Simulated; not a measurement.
# Electron bands of 1T-SnBr₂ monolayer in an electric field

1T-SnBr₂ monolayer; a = 4.300 Å in the plane. Calculated with the PBE functional (a plane-wave cutoff of 420 eV and 18 × 18 × 1 k-points). The field stands at right angles to the layer. Each panel has its zero at its own valence-band top.

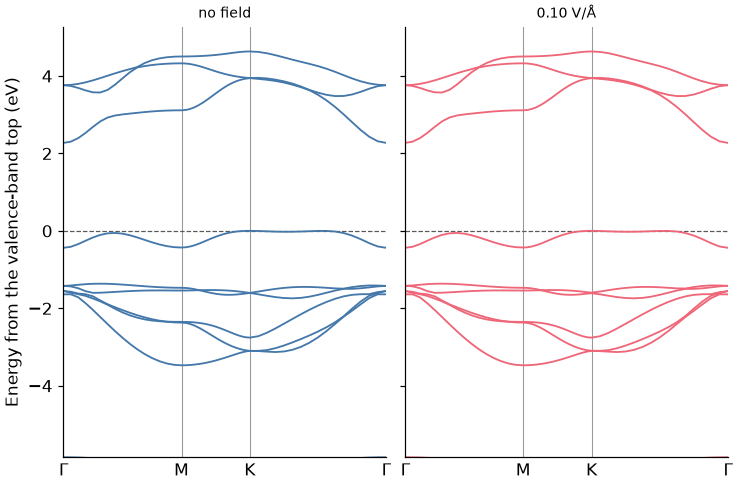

```
   field  gap on the path (eV)  smallest vertical gap (eV)  valence top  conduction bottom
no field                  2.27                        2.71            K                  Γ
0.10 V/Å                  2.27                        2.71            K                  Γ
```

The gap on this path changes by less than 0.01 eV. PBE as a rule gives too small a gap, so the measured one is probably larger. Spin–orbit coupling is left out.

Measured cost of the runs behind these results (PBE-D3(BJ), SnBr2, 3 atoms, k-mesh 18×18×1, cutoff 420 eV), all on 2 threads of Arm Neoverse V2, shared host:

| run | wall time |
| --- | --- |
| SCF, bands and DOS | 21 s |
| SCF and bands | 21 s |
